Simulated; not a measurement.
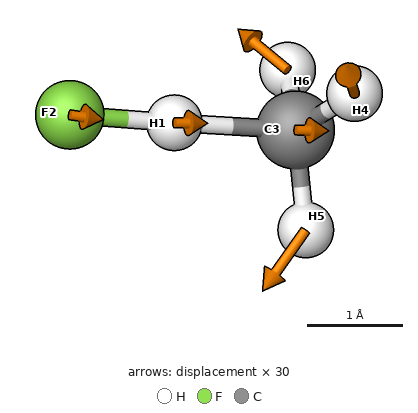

A constrained relaxation of CH4F (multiplicity 2). The starting structure is drawn; orange arrows show the displacements, magnified 30 times. The two geometries are superimposed by the best rigid fit.

A ball-and-stick model, seen at a tilt.

The reaction that was planned forms H1–C3 and breaks H1–F2 (atoms numbered from 1 in input order).

All numbers below come from UKS PBE0-D4/def2-SVP.

Input
```yaml
crystal:
  periodic: [false, false, false]
  atoms:
    - {symbol: H, position_ang: [0.473000, -0.022900, -0.700500]}
    - {symbol: F, position_ang: [1.136700, -0.078000, -1.698100]}
    - {symbol: C, position_ang: [-0.303600, 0.020100, 0.452900]}
    - {symbol: H, position_ang: [0.328500, -0.459600, 1.181000]}
    - {symbol: H, position_ang: [-0.454300, 1.076400, 0.598000]}
    - {symbol: H, position_ang: [-1.180300, -0.536000, 0.166700]}
basis:
  gaussian: {orbitals: def2-SVP}
magnetization: {spin_polarized: true, initial_magnetization: 1}
hamiltonian: {xc: pbe0, dispersion: d4}
relax: {f_tol: 0.08, max_steps: 120, escape_saddle: false, constraints: [{distance: [0, 2]}, {distance: [0, 1]}]}
```

Which element moves most?

Answer. Hydrogen: up to 0.027 Å, against 0.013 Å for fluorine.

What happened in the run?

Answer. The largest moves after the best rigid fit, 0.027 Å, are those of H4 and H5. Largest moves by element: H 0.027 Å, F 0.013 Å, C 0.013 Å. Some distances before and after: C3–H4 1.077 → 1.094 Å. The optimiser took 3 steps.

Cost: the PBE0-D4/def2-SVP run behind this (6 atoms in its input) took 2.5 s of wall time on 2 threads (processor not recorded). The program was a development build.
